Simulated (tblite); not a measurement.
# C7H18O3Si: geometry relaxation (part 1 of 2)

- system: C7H18O3Si, SMILES CCO[Si](C)(OCC)OCC
- method: GFN2-xTB geometry optimisation, gas phase (tblite 0.8.0)

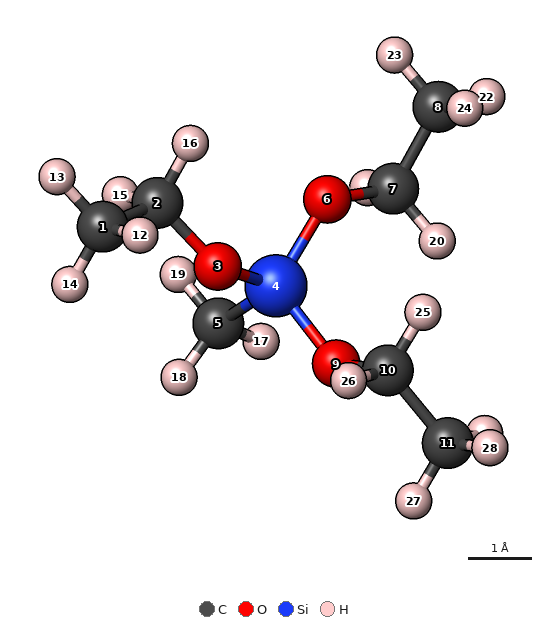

Figure 1. The starting structure (ball-and-stick view, seen at a tilt; atoms are numbered from 1 in the order of the input). Bond lengths as drawn: C–C 1.52 to 1.53 Å, C–H 1.08 to 1.11 Å, C–O 1.41 to 1.42 Å, C–Si 1.88 Å and O–Si 1.63 to 1.64 Å.

**Input file**
```
{"job": {"kind": "relax", "xc": "GFN2-xTB", "basis": "xTB"}, "charge": 0, "multiplicity": 1}
C     -2.630600    -2.896600     0.714400
C     -2.339500    -1.426100     0.417800
O     -0.967200    -1.305000     0.092100
Si    -0.192900    -0.080600    -0.651900
C     -0.648600     0.169100    -2.459300
O     -0.505600     1.239400     0.262400
C      0.082800     2.515400     0.109200
C     -0.200000     3.360200     1.349600
O      1.387400    -0.482200    -0.678700
C      2.194700    -0.871600     0.404100
C      3.656000    -0.811000    -0.024300
H     -2.003600    -3.257000     1.518500
H     -3.684500    -3.009100     1.017400
H     -2.443800    -3.491800    -0.174900
H     -2.963100    -1.058600    -0.393100
H     -2.542400    -0.812100     1.321200
H     -0.024900     0.931800    -2.929300
H     -0.535100    -0.746900    -3.041900
H     -1.682000     0.494200    -2.553700
H      1.168700     2.409100    -0.027400
H     -0.338300     2.998700    -0.775800
H      0.202600     4.356300     1.217600
H     -1.273100     3.434800     1.513100
H      0.232600     2.891000     2.223800
H      2.025300    -0.205800     1.260800
H      1.917000    -1.890800     0.701100
H      3.840200    -1.493300    -0.843300
H      4.298500    -1.074000     0.818200
H      3.909800     0.196500    -0.355400
```

The first line tells a small driver script what to run in tblite; the rest is the geometry in Å.

Launch command:
```bash
OMP_NUM_THREADS=2 python <driver script> task.json out
```

**Log**
```
step      E/eV     max force
  0   -1040.20937    0.785
  1   -1040.23145    0.163
  2   -1040.23345    0.112
  3   -1040.23499    0.046
  4   -1040.23528    0.042
  5   -1040.23562    0.029
  6   -1040.23574    0.024
  7   -1040.23582    0.017
  8   -1040.23587    0.016
  9   -1040.23594    0.021
 10   -1040.23602    0.025
 11   -1040.23611    0.021
 12   -1040.23620    0.022
 13   -1040.23631    0.026
 14   -1040.23642    0.022
 15   -1040.23652    0.019
 16   -1040.23662    0.019
 17   -1040.23672    0.021
 18   -1040.23682    0.022
 19   -1040.23691    0.019
 20   -1040.23701    0.022
 21   -1040.23712    0.024
 22   -1040.23724    0.024
 23   -1040.23735    0.022
 24   -1040.23743    0.019
 25   -1040.23748    0.015
 26   -1040.23753    0.014
 27   -1040.23759    0.016
 28   -1040.23766    0.019
 29   -1040.23776    0.023
 30   -1040.23791    0.034
 31   -1040.23810    0.034
 32   -1040.23827    0.021
 33   -1040.23837    0.018
 34   -1040.23844    0.016
 35   -1040.23850    0.018
 36   -1040.23855    0.013
 37   -1040.23859    0.011
 38   -1040.23862    0.013
 39   -1040.23866    0.019
 40   -1040.23871    0.016
 41   -1040.23876    0.019
 42   -1040.23881    0.018
 43   -1040.23889    0.021
 44   -1040.23899    0.030
 45   -1040.23912    0.027
 46   -1040.23923    0.020
 47   -1040.23933    0.017
 48   -1040.23940    0.018
 49   -1040.23948    0.021
 50   -1040.23955    0.015
 51   -1040.23959    0.010
```

**Trajectory as extended XYZ (Å, eV, eV/Å), 8 of the 52 frames kept, from step=0 to step=51**
```
29
Properties=species:S:1:pos:R:3:forces:R:3 step=0 energy=-1040.20937
C    -2.6306   -2.8966    0.7144   -0.6280   0.1920  -0.0430
C    -2.3395   -1.4261    0.4178    0.3870  -0.0860   0.6770
O    -0.9672   -1.3050    0.0921   -0.2400   0.2290  -0.1070
Si   -0.1929   -0.0806   -0.6519    0.2000  -0.3950   0.4230
C    -0.6486    0.1691   -2.4593    0.0410   0.0390  -0.4960
O    -0.5056    1.2394    0.2624    0.0960   0.2190  -0.0160
C     0.0828    2.5154    0.1092    0.0050  -0.0490   0.2820
C    -0.2000    3.3602    1.3496   -0.2260  -0.1810  -0.1620
O     1.3874   -0.4822   -0.6787   -0.2810   0.1120  -0.0870
C     2.1947   -0.8716    0.4041    0.1100  -0.0050  -0.0130
C     3.6560   -0.8110   -0.0243    0.0930   0.1340   0.2640
H    -2.0036   -3.2570    1.5185    0.1380   0.0140   0.0680
H    -3.6845   -3.0091    1.0174    0.4140   0.0200  -0.1760
H    -2.4438   -3.4918   -0.1749   -0.0140  -0.0230   0.0280
H    -2.9631   -1.0586   -0.3931   -0.0550   0.0290  -0.1750
H    -2.5424   -0.8121    1.3212    0.0710  -0.1940  -0.3770
H    -0.0249    0.9318   -2.9293   -0.1090  -0.1500   0.0730
H    -0.5351   -0.7469   -3.0419   -0.0240   0.1880   0.1310
H    -1.6820    0.4942   -2.5537    0.0360  -0.0250   0.0030
H     1.1687    2.4091   -0.0274   -0.1290  -0.0020  -0.0530
H    -0.3383    2.9987   -0.7758    0.0050   0.0160  -0.0870
H     0.2026    4.3563    1.2176    0.1080   0.0840   0.0250
H    -1.2731    3.4348    1.5131   -0.0010  -0.0080  -0.0640
H     0.2326    2.8910    2.2238    0.1310  -0.0070   0.0970
H     2.0253   -0.2058    1.2608   -0.0160  -0.0410  -0.0500
H     1.9170   -1.8908    0.7011    0.0400   0.0660   0.0070
H     3.8402   -1.4933   -0.8433   -0.0140  -0.1030  -0.0920
H     4.2985   -1.0740    0.8182   -0.0740   0.0050  -0.1210
H     3.9098    0.1965   -0.3554   -0.0630  -0.0800   0.0390
29
Properties=species:S:1:pos:R:3:forces:R:3 step=7 energy=-1040.23582
C    -2.6388   -2.8924    0.7158    0.0010   0.0070   0.0000
C    -2.3337   -1.4290    0.4298    0.0060   0.0030  -0.0010
O    -0.9747   -1.2999    0.0928   -0.0010   0.0000   0.0100
Si   -0.1915   -0.0872   -0.6420    0.0030  -0.0050   0.0080
C    -0.6475    0.1700   -2.4644   -0.0020   0.0000  -0.0080
O    -0.5018    1.2423    0.2639   -0.0010   0.0010   0.0040
C     0.0801    2.5155    0.1148    0.0020  -0.0020  -0.0020
C    -0.2062    3.3560    1.3502    0.0070  -0.0020  -0.0050
O     1.3823   -0.4803   -0.6801    0.0060  -0.0040  -0.0050
C     2.1981   -0.8693    0.4010    0.0010   0.0010   0.0020
C     3.6584   -0.8096   -0.0208   -0.0030   0.0020  -0.0020
H    -1.9994   -3.2523    1.5174   -0.0110   0.0030  -0.0010
H    -3.6792   -3.0076    1.0077    0.0030   0.0050   0.0000
H    -2.4483   -3.4903   -0.1716    0.0020   0.0030   0.0040
H    -2.9581   -1.0640   -0.3932    0.0070  -0.0060  -0.0010
H    -2.5393   -0.8137    1.3131    0.0000   0.0010  -0.0100
H    -0.0261    0.9274   -2.9303    0.0050   0.0010   0.0000
H    -0.5357   -0.7419   -3.0398    0.0020  -0.0090   0.0040
H    -1.6806    0.4925   -2.5548   -0.0030   0.0020   0.0000
H     1.1615    2.4108   -0.0324    0.0020   0.0030  -0.0030
H    -0.3360    2.9982   -0.7777   -0.0140  -0.0030   0.0080
H     0.2087    4.3523    1.2225   -0.0010   0.0040   0.0060
H    -1.2791    3.4327    1.5058    0.0080  -0.0040   0.0000
H     0.2400    2.8947    2.2272   -0.0150  -0.0060   0.0040
H     2.0227   -0.2064    1.2562   -0.0040   0.0120  -0.0050
H     1.9234   -1.8861    0.7008    0.0050  -0.0040   0.0010
H     3.8368   -1.4966   -0.8433   -0.0050   0.0060  -0.0010
H     4.2985   -1.0775    0.8159   -0.0040  -0.0070  -0.0080
H     3.9060    0.1958   -0.3518    0.0090  -0.0020   0.0020
29
Properties=species:S:1:pos:R:3:forces:R:3 step=15 energy=-1040.23652
C    -2.6396   -2.8890    0.7169   -0.0010   0.0030   0.0040
C    -2.3307   -1.4274    0.4287    0.0020   0.0100  -0.0010
O    -0.9697   -1.2990    0.1008   -0.0050  -0.0100  -0.0020
Si   -0.1898   -0.0887   -0.6408    0.0070  -0.0040   0.0140
C    -0.6468    0.1679   -2.4624   -0.0040  -0.0010  -0.0170
O    -0.4960    1.2394    0.2676   -0.0040   0.0020   0.0160
C     0.0794    2.5150    0.1156   -0.0040  -0.0020  -0.0040
C    -0.2059    3.3538    1.3525   -0.0080  -0.0110  -0.0060
O     1.3826   -0.4857   -0.6845    0.0140  -0.0020  -0.0130
C     2.1987   -0.8658    0.3992    0.0030  -0.0010   0.0030
C     3.6587   -0.8087   -0.0225    0.0000  -0.0010  -0.0040
H    -2.0053   -3.2496    1.5218    0.0000   0.0020   0.0040
H    -3.6813   -3.0003    1.0052   -0.0040  -0.0010  -0.0040
H    -2.4468   -3.4876   -0.1694    0.0000  -0.0080   0.0050
H    -2.9491   -1.0672   -0.4004   -0.0010   0.0070  -0.0090
H    -2.5422   -0.8075    1.3070   -0.0060   0.0000   0.0000
H    -0.0239    0.9231   -2.9298    0.0090   0.0020   0.0010
H    -0.5350   -0.7459   -3.0345   -0.0020  -0.0100  -0.0050
H    -1.6790    0.4922   -2.5559   -0.0080  -0.0010   0.0070
H     1.1598    2.4141   -0.0408   -0.0020   0.0150   0.0030
H    -0.3489    2.9950   -0.7724    0.0060   0.0080  -0.0050
H     0.2107    4.3503    1.2300    0.0010  -0.0160   0.0060
H    -1.2794    3.4307    1.5018   -0.0070   0.0110   0.0100
H     0.2313    2.8879    2.2317    0.0060  -0.0010  -0.0070
H     2.0187   -0.1978    1.2491    0.0110   0.0060   0.0070
H     1.9286   -1.8823    0.7038   -0.0110  -0.0010   0.0090
H     3.8293   -1.4923   -0.8494    0.0090   0.0050  -0.0060
H     4.2975   -1.0875    0.8116   -0.0010  -0.0010  -0.0080
H     3.9141    0.1966   -0.3479    0.0010  -0.0010   0.0050
29
Properties=species:S:1:pos:R:3:forces:R:3 step=22 energy=-1040.23724
C    -2.6425   -2.8832    0.7187   -0.0050  -0.0120   0.0030
C    -2.3290   -1.4243    0.4248    0.0090   0.0110  -0.0010
O    -0.9651   -1.3005    0.1067   -0.0030  -0.0040  -0.0030
Si   -0.1852   -0.0926   -0.6396   -0.0030   0.0010   0.0070
C    -0.6458    0.1630   -2.4607   -0.0020  -0.0020  -0.0140
O    -0.4878    1.2335    0.2732    0.0000   0.0170  -0.0170
C     0.0739    2.5145    0.1157    0.0020   0.0090   0.0010
C    -0.2106    3.3487    1.3554    0.0010   0.0010   0.0050
O     1.3867   -0.4909   -0.6899   -0.0040   0.0030   0.0040
C     2.2015   -0.8623    0.3976    0.0090   0.0040  -0.0020
C     3.6608   -0.8096   -0.0263    0.0140  -0.0030   0.0000
H    -2.0143   -3.2417    1.5290    0.0060   0.0080   0.0190
H    -3.6859   -2.9923    1.0002   -0.0180   0.0040   0.0020
H    -2.4449   -3.4884   -0.1613    0.0040  -0.0090  -0.0190
H    -2.9381   -1.0660   -0.4115   -0.0160  -0.0010  -0.0140
H    -2.5480   -0.7996    1.2977    0.0060   0.0040   0.0040
H    -0.0192    0.9154   -2.9285   -0.0100  -0.0070  -0.0010
H    -0.5369   -0.7527   -3.0314   -0.0040   0.0050   0.0010
H    -1.6777    0.4899   -2.5533    0.0110  -0.0010   0.0040
H     1.1548    2.4271   -0.0467   -0.0020  -0.0080   0.0060
H    -0.3615    2.9929   -0.7699   -0.0110  -0.0100  -0.0010
H     0.2145    4.3419    1.2404    0.0020   0.0080  -0.0030
H    -1.2833    3.4342    1.5053   -0.0060  -0.0010   0.0040
H     0.2238    2.8750    2.2314    0.0020  -0.0100   0.0080
H     2.0238   -0.1856    1.2413    0.0080   0.0020   0.0030
H     1.9270   -1.8747    0.7127    0.0080   0.0020   0.0000
H     3.8272   -1.4837   -0.8617   -0.0010  -0.0050  -0.0050
H     4.2990   -1.1018    0.8030    0.0110  -0.0060   0.0060
H     3.9231    0.1976   -0.3399   -0.0060   0.0020   0.0020
```

The GFN2-xTB geometry optimisation behind this (29 atoms in its input) needed 0.67 s (wall time) on 2 threads of AMD EPYC 7B13, with a peak memory of 0.18 GiB. The host was shared with other jobs.
